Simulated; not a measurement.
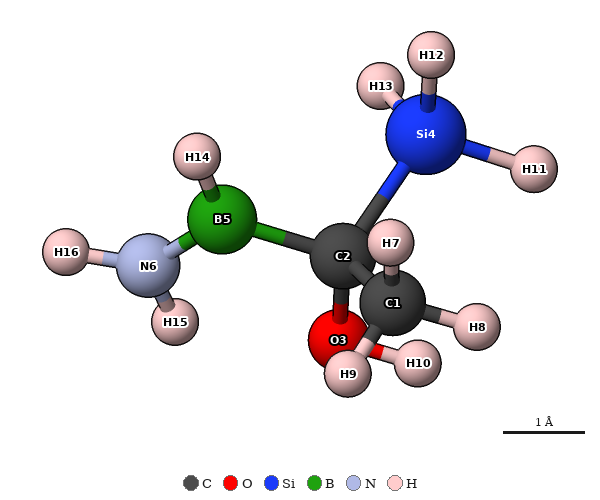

The input geometry (ball-and-stick view, seen at a tilt; atoms are numbered from 1 in the order of the input).

Run report: C2H10BNOSi, molecular dynamics (part 1 of 2)

System: C2H10BNOSi.
Method: RKS r2SCAN/STO-3G.

It belongs to a series of runs on one base structure; here: dynamics from the start. Figures and captions count atoms from 1; the log counts them from 0 in places.

**The program's output**
```
Engine: dft, x86_64-unknown-linux-gnu
Functional definition: r2SCAN
  parameter k0 = 0.174
  parameter k1 = 0.065
  parameter a1 = 4.9479
  exchange = r2scan_x(k0 = k0, k1 = k1, a1 = a1)
  correlation = r2scan_c
these checks for a lower state are left out or cut short: stability, starts, cluster_reference, orbital_swaps, neighbouring_geometries, increment
646 factors; integrals over basis functions are off by at most 1.7e-5 eV
mean field evaluation 1: about -14150.6095 eV, gradient 2.0e1 eV
mean field evaluation 2: about -14150.0794 eV, gradient 2.5e1 eV
mean field evaluation 4: about -14151.9314 eV, gradient 9.5e-1 eV
mean field evaluation 8: about -14151.7870 eV, gradient 2.7e-2 eV
mean field evaluation 16: about -14151.7870 eV, gradient 1.4e-6 eV
mean field -14151.78704515 eV, -520.0685814835 hartree, gradient 1.4e-6 eV, S^2 0.000000; 0 other end points of the search recorded, 0 dependent functions left out
the calculation of the forces begins
reference -14151.78705302 eV, -520.0685817728 hartree; 28, 28 occupied and 16, 16 virtual orbitals, 646 factors
md step     0: t =     0.00 fs  T =  1000.0 K  F+E_penalty+E_count = -14151.78704515 eV  E_kin = 1.809640 eV  conserved = -14149.97740516 eV  (14 SCF iters)
these checks for a lower state are left out or cut short: stability, starts, cluster_reference, orbital_swaps, neighbouring_geometries, increment
646 factors; integrals over basis functions are off by at most 1.8e-5 eV
mean field -14151.44633846 eV, -520.0560607435 hartree, gradient 2.8e-6 eV, S^2 0.000000; 0 other end points of the search recorded, 0 dependent functions left out
the calculation of the forces begins
reference -14151.44634631 eV, -520.0560610320 hartree; 28, 28 occupied and 16, 16 virtual orbitals, 646 factors
md step     1: t =     1.00 fs  T =   829.1 K  F+E_penalty+E_count = -14151.44633846 eV  E_kin = 1.500388 eV  conserved = -14149.94595073 eV  (18 SCF iters)
[... from here on the SCF iterations and repeated set-up lines of each step are left out, up to the last step ...]
md step     2: t =     2.00 fs  T =   559.1 K  F+E_penalty+E_count = -14150.90764137 eV  E_kin = 1.011710 eV  conserved = -14149.89593163 eV  (18 SCF iters)
md step     3: t =     3.00 fs  T =   512.7 K  F+E_penalty+E_count = -14150.84582917 eV  E_kin = 0.927749 eV  conserved = -14149.91808005 eV  (18 SCF iters)
md step     4: t =     4.00 fs  T =   587.0 K  F+E_penalty+E_count = -14151.00579323 eV  E_kin = 1.062185 eV  conserved = -14149.94360821 eV  (18 SCF iters)
md step     5: t =     5.00 fs  T =   570.9 K  F+E_penalty+E_count = -14150.97597416 eV  E_kin = 1.033078 eV  conserved = -14149.94289574 eV  (18 SCF iters)
md step     6: t =     6.00 fs  T =   444.4 K  F+E_penalty+E_count = -14150.73286314 eV  E_kin = 0.804157 eV  conserved = -14149.92870622 eV  (18 SCF iters)
md step     7: t =     7.00 fs  T =   338.4 K  F+E_penalty+E_count = -14150.51726822 eV  E_kin = 0.612348 eV  conserved = -14149.90491973 eV  (18 SCF iters)
md step     8: t =     8.00 fs  T =   415.8 K  F+E_penalty+E_count = -14150.66656857 eV  E_kin = 0.752466 eV  conserved = -14149.91410226 eV  (18 SCF iters)
md step     9: t =     9.00 fs  T =   599.2 K  F+E_penalty+E_count = -14151.03667670 eV  E_kin = 1.084289 eV  conserved = -14149.95238742 eV  (18 SCF iters)
md step    10: t =    10.00 fs  T =   640.4 K  F+E_penalty+E_count = -14151.10847773 eV  E_kin = 1.158864 eV  conserved = -14149.94961393 eV  (18 SCF iters)
md step    11: t =    11.00 fs  T =   554.3 K  F+E_penalty+E_count = -14150.92133748 eV  E_kin = 1.003086 eV  conserved = -14149.91825143 eV  (18 SCF iters)
md step    12: t =    12.00 fs  T =   523.4 K  F+E_penalty+E_count = -14150.87699445 eV  E_kin = 0.947204 eV  conserved = -14149.92979041 eV  (18 SCF iters)
md step    13: t =    13.00 fs  T =   519.9 K  F+E_penalty+E_count = -14150.87653244 eV  E_kin = 0.940805 eV  conserved = -14149.93572780 eV  (18 SCF iters)
md step    14: t =    14.00 fs  T =   485.8 K  F+E_penalty+E_count = -14150.80819196 eV  E_kin = 0.879117 eV  conserved = -14149.92907543 eV  (18 SCF iters)
md step    15: t =    15.00 fs  T =   447.9 K  F+E_penalty+E_count = -14150.73935272 eV  E_kin = 0.810609 eV  conserved = -14149.92874325 eV  (19 SCF iters)
md step    16: t =    16.00 fs  T =   428.5 K  F+E_penalty+E_count = -14150.69782126 eV  E_kin = 0.775347 eV  conserved = -14149.92247397 eV  (18 SCF iters)
md step    17: t =    17.00 fs  T =   480.8 K  F+E_penalty+E_count = -14150.78850666 eV  E_kin = 0.870164 eV  conserved = -14149.91834262 eV  (18 SCF iters)
md step    18: t =    18.00 fs  T =   598.5 K  F+E_penalty+E_count = -14151.03007611 eV  E_kin = 1.083065 eV  conserved = -14149.94701145 eV  (18 SCF iters)
md step    19: t =    19.00 fs  T =   611.6 K  F+E_penalty+E_count = -14151.05505146 eV  E_kin = 1.106849 eV  conserved = -14149.94820197 eV  (18 SCF iters)
md step    20: t =    20.00 fs  T =   512.4 K  F+E_penalty+E_count = -14150.84829439 eV  E_kin = 0.927221 eV  conserved = -14149.92107376 eV  (18 SCF iters)
md step    21: t =    21.00 fs  T =   449.8 K  F+E_penalty+E_count = -14150.74245894 eV  E_kin = 0.813944 eV  conserved = -14149.92851445 eV  (18 SCF iters)
md step    22: t =    22.00 fs  T =   410.6 K  F+E_penalty+E_count = -14150.67553451 eV  E_kin = 0.743010 eV  conserved = -14149.93252500 eV  (18 SCF iters)
md step    23: t =    23.00 fs  T =   358.1 K  F+E_penalty+E_count = -14150.57371215 eV  E_kin = 0.648113 eV  conserved = -14149.92559870 eV  (18 SCF iters)
md step    24: t =    24.00 fs  T =   335.6 K  F+E_penalty+E_count = -14150.52785241 eV  E_kin = 0.607303 eV  conserved = -14149.92054918 eV  (18 SCF iters)
md step    25: t =    25.00 fs  T =   375.7 K  F+E_penalty+E_count = -14150.60731246 eV  E_kin = 0.679969 eV  conserved = -14149.92734315 eV  (18 SCF iters)
md step    26: t =    26.00 fs  T =   447.6 K  F+E_penalty+E_count = -14150.73953238 eV  E_kin = 0.809927 eV  conserved = -14149.92960569 eV  (18 SCF iters)
md step    27: t =    27.00 fs  T =   528.9 K  F+E_penalty+E_count = -14150.89054036 eV  E_kin = 0.957077 eV  conserved = -14149.93346342 eV  (18 SCF iters)
md step    28: t =    28.00 fs  T =   590.5 K  F+E_penalty+E_count = -14151.00579909 eV  E_kin = 1.068666 eV  conserved = -14149.93713304 eV  (18 SCF iters)
md step    29: t =    29.00 fs  T =   613.3 K  F+E_penalty+E_count = -14151.04316077 eV  E_kin = 1.109799 eV  conserved = -14149.93336138 eV  (18 SCF iters)
md step    30: t =    30.00 fs  T =   599.4 K  F+E_penalty+E_count = -14151.02329238 eV  E_kin = 1.084770 eV  conserved = -14149.93852211 eV  (18 SCF iters)
md step    31: t =    31.00 fs  T =   534.9 K  F+E_penalty+E_count = -14150.89701751 eV  E_kin = 0.967910 eV  conserved = -14149.92910716 eV  (18 SCF iters)
md step    32: t =    32.00 fs  T =   467.8 K  F+E_penalty+E_count = -14150.77175546 eV  E_kin = 0.846496 eV  conserved = -14149.92525921 eV  (18 SCF iters)
md step    33: t =    33.00 fs  T =   432.2 K  F+E_penalty+E_count = -14150.70871873 eV  E_kin = 0.782059 eV  conserved = -14149.92665973 eV  (19 SCF iters)
md step    34: t =    34.00 fs  T =   423.7 K  F+E_penalty+E_count = -14150.69407666 eV  E_kin = 0.766679 eV  conserved = -14149.92739769 eV  (19 SCF iters)
md step    35: t =    35.00 fs  T =   437.4 K  F+E_penalty+E_count = -14150.72056253 eV  E_kin = 0.791474 eV  conserved = -14149.92908857 eV  (19 SCF iters)
md step    36: t =    36.00 fs  T =   469.0 K  F+E_penalty+E_count = -14150.77867770 eV  E_kin = 0.848707 eV  conserved = -14149.92997073 eV  (19 SCF iters)
md step    37: t =    37.00 fs  T =   524.7 K  F+E_penalty+E_count = -14150.87801454 eV  E_kin = 0.949556 eV  conserved = -14149.92845865 eV  (19 SCF iters)
md step    38: t =    38.00 fs  T =   588.6 K  F+E_penalty+E_count = -14151.01055413 eV  E_kin = 1.065156 eV  conserved = -14149.94539768 eV  (18 SCF iters)
md step    39: t =    39.00 fs  T =   545.8 K  F+E_penalty+E_count = -14150.93553054 eV  E_kin = 0.987654 eV  conserved = -14149.94787694 eV  (18 SCF iters)
md step    40: t =    40.00 fs  T =   385.7 K  F+E_penalty+E_count = -14150.61705899 eV  E_kin = 0.697917 eV  conserved = -14149.91914188 eV  (18 SCF iters)
md step    41: t =    41.00 fs  T =   293.1 K  F+E_penalty+E_count = -14150.43789023 eV  E_kin = 0.530418 eV  conserved = -14149.90747192 eV  (19 SCF iters)
md step    42: t =    42.00 fs  T =   363.4 K  F+E_penalty+E_count = -14150.57760986 eV  E_kin = 0.657673 eV  conserved = -14149.91993703 eV  (19 SCF iters)
md step    43: t =    43.00 fs  T =   506.5 K  F+E_penalty+E_count = -14150.85498181 eV  E_kin = 0.916544 eV  conserved = -14149.93843793 eV  (18 SCF iters)
md step    44: t =    44.00 fs  T =   569.3 K  F+E_penalty+E_count = -14150.98110982 eV  E_kin = 1.030171 eV  conserved = -14149.95093838 eV  (18 SCF iters)
md step    45: t =    45.00 fs  T =   488.1 K  F+E_penalty+E_count = -14150.81252017 eV  E_kin = 0.883214 eV  conserved = -14149.92930624 eV  (18 SCF iters)
md step    46: t =    46.00 fs  T =   443.7 K  F+E_penalty+E_count = -14150.70189909 eV  E_kin = 0.802918 eV  conserved = -14149.89898157 eV  (18 SCF iters)
md step    47: t =    47.00 fs  T =   604.4 K  F+E_penalty+E_count = -14151.02935794 eV  E_kin = 1.093689 eV  conserved = -14149.93566920 eV  (18 SCF iters)
md step    48: t =    48.00 fs  T =   741.4 K  F+E_penalty+E_count = -14151.30831139 eV  E_kin = 1.341729 eV  conserved = -14149.96658197 eV  (18 SCF iters)
md step    49: t =    49.00 fs  T =   627.8 K  F+E_penalty+E_count = -14151.08033034 eV  E_kin = 1.136003 eV  conserved = -14149.94432705 eV  (18 SCF iters)
md step    50: t =    50.00 fs  T =   404.4 K  F+E_penalty+E_count = -14150.64179860 eV  E_kin = 0.731873 eV  conserved = -14149.90992516 eV  (18 SCF iters)
md step    51: t =    51.00 fs  T =   323.2 K  F+E_penalty+E_count = -14150.49189619 eV  E_kin = 0.584904 eV  conserved = -14149.90699252 eV  (18 SCF iters)
md step    52: t =    52.00 fs  T =   423.5 K  F+E_penalty+E_count = -14150.69329931 eV  E_kin = 0.766379 eV  conserved = -14149.92692018 eV  (18 SCF iters)
md step    53: t =    53.00 fs  T =   548.7 K  F+E_penalty+E_count = -14150.94142464 eV  E_kin = 0.993016 eV  conserved = -14149.94840821 eV  (18 SCF iters)
md step    54: t =    54.00 fs  T =   550.9 K  F+E_penalty+E_count = -14150.93689238 eV  E_kin = 0.996995 eV  conserved = -14149.93989742 eV  (18 SCF iters)
md step    55: t =    55.00 fs  T =   507.7 K  F+E_penalty+E_count = -14150.83127140 eV  E_kin = 0.918734 eV  conserved = -14149.91253776 eV  (18 SCF iters)
md step    56: t =    56.00 fs  T =   575.3 K  F+E_penalty+E_count = -14150.97246576 eV  E_kin = 1.041027 eV  conserved = -14149.93143837 eV  (18 SCF iters)
md step    57: t =    57.00 fs  T =   649.2 K  F+E_penalty+E_count = -14151.12525190 eV  E_kin = 1.174742 eV  conserved = -14149.95050947 eV  (18 SCF iters)
md step    58: t =    58.00 fs  T =   581.5 K  F+E_penalty+E_count = -14150.99389279 eV  E_kin = 1.052216 eV  conserved = -14149.94167673 eV  (18 SCF iters)
md step    59: t =    59.00 fs  T =   434.0 K  F+E_penalty+E_count = -14150.70058778 eV  E_kin = 0.785409 eV  conserved = -14149.91517862 eV  (18 SCF iters)
md step    60: t =    60.00 fs  T =   396.5 K  F+E_penalty+E_count = -14150.62454924 eV  E_kin = 0.717603 eV  conserved = -14149.90694639 eV  (18 SCF iters)
md step    61: t =    61.00 fs  T =   520.7 K  F+E_penalty+E_count = -14150.87386375 eV  E_kin = 0.942195 eV  conserved = -14149.93166904 eV  (18 SCF iters)
md step    62: t =    62.00 fs  T =   629.8 K  F+E_penalty+E_count = -14151.09304924 eV  E_kin = 1.139733 eV  conserved = -14149.95331591 eV  (18 SCF iters)
md step    63: t =    63.00 fs  T =   575.0 K  F+E_penalty+E_count = -14150.97885893 eV  E_kin = 1.040532 eV  conserved = -14149.93832734 eV  (18 SCF iters)
md step    64: t =    64.00 fs  T =   477.2 K  F+E_penalty+E_count = -14150.77006149 eV  E_kin = 0.863531 eV  conserved = -14149.90653053 eV  (18 SCF iters)
md step    65: t =    65.00 fs  T =   535.9 K  F+E_penalty+E_count = -14150.89440426 eV  E_kin = 0.969810 eV  conserved = -14149.92459415 eV  (18 SCF iters)
md step    66: t =    66.00 fs  T =   641.8 K  F+E_penalty+E_count = -14151.11788387 eV  E_kin = 1.161445 eV  conserved = -14149.95643858 eV  (18 SCF iters)
md step    67: t =    67.00 fs  T =   577.2 K  F+E_penalty+E_count = -14150.99208558 eV  E_kin = 1.044499 eV  conserved = -14149.94758655 eV  (18 SCF iters)
md step    68: t =    68.00 fs  T =   385.1 K  F+E_penalty+E_count = -14150.61725428 eV  E_kin = 0.696806 eV  conserved = -14149.92044844 eV  (18 SCF iters)
md step    69: t =    69.00 fs  T =   271.9 K  F+E_penalty+E_count = -14150.39840996 eV  E_kin = 0.492007 eV  conserved = -14149.90640293 eV  (19 SCF iters)
md step    70: t =    70.00 fs  T =   340.9 K  F+E_penalty+E_count = -14150.54105980 eV  E_kin = 0.616886 eV  conserved = -14149.92417396 eV  (19 SCF iters)
md step    71: t =    71.00 fs  T =   456.7 K  F+E_penalty+E_count = -14150.77898422 eV  E_kin = 0.826460 eV  conserved = -14149.95252434 eV  (19 SCF iters)
md step    72: t =    72.00 fs  T =   437.1 K  F+E_penalty+E_count = -14150.73026870 eV  E_kin = 0.791051 eV  conserved = -14149.93921801 eV  (19 SCF iters)
md step    73: t =    73.00 fs  T =   368.5 K  F+E_penalty+E_count = -14150.58032366 eV  E_kin = 0.666811 eV  conserved = -14149.91351303 eV  (18 SCF iters)
md step    74: t =    74.00 fs  T =   420.4 K  F+E_penalty+E_count = -14150.68476620 eV  E_kin = 0.760745 eV  conserved = -14149.92402168 eV  (18 SCF iters)
md step    75: t =    75.00 fs  T =   531.9 K  F+E_penalty+E_count = -14150.90750973 eV  E_kin = 0.962544 eV  conserved = -14149.94496618 eV  (18 SCF iters)
md step    76: t =    76.00 fs  T =   544.7 K  F+E_penalty+E_count = -14150.93148602 eV  E_kin = 0.985726 eV  conserved = -14149.94576042 eV  (18 SCF iters)
md step    77: t =    77.00 fs  T =   437.8 K  F+E_penalty+E_count = -14150.72159117 eV  E_kin = 0.792188 eV  conserved = -14149.92940347 eV  (18 SCF iters)
md step    78: t =    78.00 fs  T =   342.1 K  F+E_penalty+E_count = -14150.52883485 eV  E_kin = 0.619106 eV  conserved = -14149.90972871 eV  (18 SCF iters)
md step    79: t =    79.00 fs  T =   402.4 K  F+E_penalty+E_count = -14150.64301147 eV  E_kin = 0.728205 eV  conserved = -14149.91480634 eV  (19 SCF iters)
md step    80: t =    80.00 fs  T =   563.8 K  F+E_penalty+E_count = -14150.97098720 eV  E_kin = 1.020211 eV  conserved = -14149.95077621 eV  (19 SCF iters)
md step    81: t =    81.00 fs  T =   598.5 K  F+E_penalty+E_count = -14151.03512511 eV  E_kin = 1.083108 eV  conserved = -14149.95201674 eV  (18 SCF iters)
md step    82: t =    82.00 fs  T =   500.0 K  F+E_penalty+E_count = -14150.82507512 eV  E_kin = 0.904774 eV  conserved = -14149.92030139 eV  (18 SCF iters)
md step    83: t =    83.00 fs  T =   462.7 K  F+E_penalty+E_count = -14150.75865918 eV  E_kin = 0.837325 eV  conserved = -14149.92133465 eV  (18 SCF iters)
md step    84: t =    84.00 fs  T =   506.9 K  F+E_penalty+E_count = -14150.85214879 eV  E_kin = 0.917328 eV  conserved = -14149.93482042 eV  (18 SCF iters)
md step    85: t =    85.00 fs  T =   533.8 K  F+E_penalty+E_count = -14150.90265810 eV  E_kin = 0.966039 eV  conserved = -14149.93661895 eV  (18 SCF iters)
md step    86: t =    86.00 fs  T =   511.0 K  F+E_penalty+E_count = -14150.85723430 eV  E_kin = 0.924645 eV  conserved = -14149.93258908 eV  (18 SCF iters)
md step    87: t =    87.00 fs  T =   464.8 K  F+E_penalty+E_count = -14150.77042521 eV  E_kin = 0.841091 eV  conserved = -14149.92933416 eV  (18 SCF iters)
md step    88: t =    88.00 fs  T =   433.9 K  F+E_penalty+E_count = -14150.71046194 eV  E_kin = 0.785208 eV  conserved = -14149.92525405 eV  (18 SCF iters)
md step    89: t =    89.00 fs  T =   447.8 K  F+E_penalty+E_count = -14150.74152113 eV  E_kin = 0.810325 eV  conserved = -14149.93119571 eV  (18 SCF iters)
md step    90: t =    90.00 fs  T =   481.4 K  F+E_penalty+E_count = -14150.80461534 eV  E_kin = 0.871093 eV  conserved = -14149.93352216 eV  (18 SCF iters)
md step    91: t =    91.00 fs  T =   536.6 K  F+E_penalty+E_count = -14150.89870782 eV  E_kin = 0.970976 eV  conserved = -14149.92773185 eV  (18 SCF iters)
md step    92: t =    92.00 fs  T =   609.6 K  F+E_penalty+E_count = -14151.05133059 eV  E_kin = 1.103167 eV  conserved = -14149.94816386 eV  (18 SCF iters)
md step    93: t =    93.00 fs  T =   588.0 K  F+E_penalty+E_count = -14151.00537820 eV  E_kin = 1.064003 eV  conserved = -14149.94137531 eV  (18 SCF iters)
md step    94: t =    94.00 fs  T =   484.8 K  F+E_penalty+E_count = -14150.80395986 eV  E_kin = 0.877357 eV  conserved = -14149.92660297 eV  (18 SCF iters)
md step    95: t =    95.00 fs  T =   404.8 K  F+E_penalty+E_count = -14150.65188829 eV  E_kin = 0.732629 eV  conserved = -14149.91925944 eV  (18 SCF iters)
md step    96: t =    96.00 fs  T =   407.3 K  F+E_penalty+E_count = -14150.65778909 eV  E_kin = 0.736999 eV  conserved = -14149.92078990 eV  (18 SCF iters)
md step    97: t =    97.00 fs  T =   475.7 K  F+E_penalty+E_count = -14150.79330630 eV  E_kin = 0.860875 eV  conserved = -14149.93243147 eV  (18 SCF iters)
these checks for a lower state are left out or cut short: stability, starts, cluster_reference, orbital_swaps, neighbouring_geometries, increment
647 factors; integrals over basis functions are off by at most 2.5e-5 eV
mean field -14150.88928315 eV, -520.0355893383 hartree, gradient 2.2e-6 eV, S^2 0.000000; 0 other end points of the search recorded, 0 dependent functions left out
the calculation of the forces begins
reference -14150.88929098 eV, -520.0355896261 hartree; 28, 28 occupied and 16, 16 virtual orbitals, 647 factors
md step    98: t =    98.00 fs  T =   521.2 K  F+E_penalty+E_count = -14150.88928315 eV  E_kin = 0.943228 eV  conserved = -14149.94605555 eV  (18 SCF iters)
```

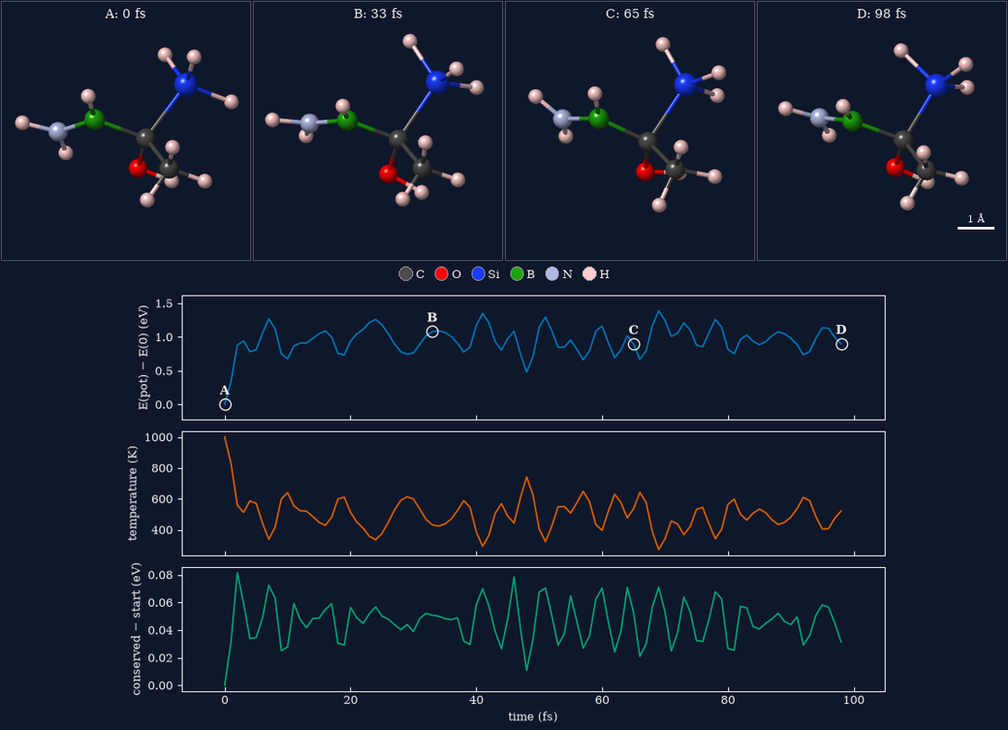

Frames of the molecular dynamics (ball-and-stick, seen at a tilt) above the curves, on which the letters mark them. The trajectory kept here has 99 frames over 98 fs. The temperature starts at 1000 K, ranges from 272 to 1000 K and averages 489 K over the second half. The potential energy ends 0.898 eV above its first value. The conserved quantity stays within 0.081 eV. After an unweighted best fit of the last frame on the first, the root-mean-square displacement is 0.41 Å, and H11 has moved furthest (0.90 Å).

```
Total energy: -14150.88929098 eV, -520.0355896261 hartree
Atom 0 at    -0.458885    -1.649261     0.634399 Å, force    -1.075936     2.225050     3.834572 eV/Å
Atom 1 at    -0.069298    -0.326341    -0.082457 Å, force    -0.317256    -0.065307     0.983799 eV/Å
Atom 2 at    -0.495790    -0.292357    -1.464532 Å, force    -1.102623     0.115105    -1.844933 eV/Å
Atom 3 at     1.744978     0.109473    -0.059579 Å, force     1.405284     1.533184     1.080706 eV/Å
Atom 4 at    -0.778984     0.941660     0.563708 Å, force     0.298343     0.845581    -0.987619 eV/Å
Atom 5 at    -1.119011     1.972589    -0.339772 Å, force     0.254281    -1.759275     3.001414 eV/Å
Atom 6 at    -0.407487    -1.590958     1.817459 Å, force     0.246629     0.050607    -2.866919 eV/Å
Atom 7 at     0.110596    -2.445839     0.306043 Å, force     1.894868    -2.605899    -0.865295 eV/Å
Atom 8 at    -1.488103    -1.871420     0.418571 Å, force    -1.108388    -0.234259    -0.314716 eV/Å
Atom 9 at    -0.095641    -1.124534    -1.907749 Å, force     0.204873    -0.075365     0.264584 eV/Å
Atom 10 at     2.546691    -0.210218    -1.182519 Å, force    -0.026449    -0.622276    -0.971940 eV/Å
Atom 11 at     2.497104    -0.396520     1.055201 Å, force    -0.065723    -0.133439     0.405105 eV/Å
Atom 12 at     1.818826     1.569277    -0.017202 Å, force     0.066960    -0.388454     0.125024 eV/Å
```

The r2SCAN/STO-3G dynamics run behind this (16 atoms in its input) took 7.7 min on one thread of Intel Xeon Platinum 8259CL (Skylake/Cascade Lake), with a peak memory of 0.12 GiB. Launch command: `dft run input.yaml --threads 1 --pin off --max-ram 2048MiB --backend cpu --events-out ev --progress --plain --runs-dir out`. The host was shared, so the time is rough. The program was a development build.
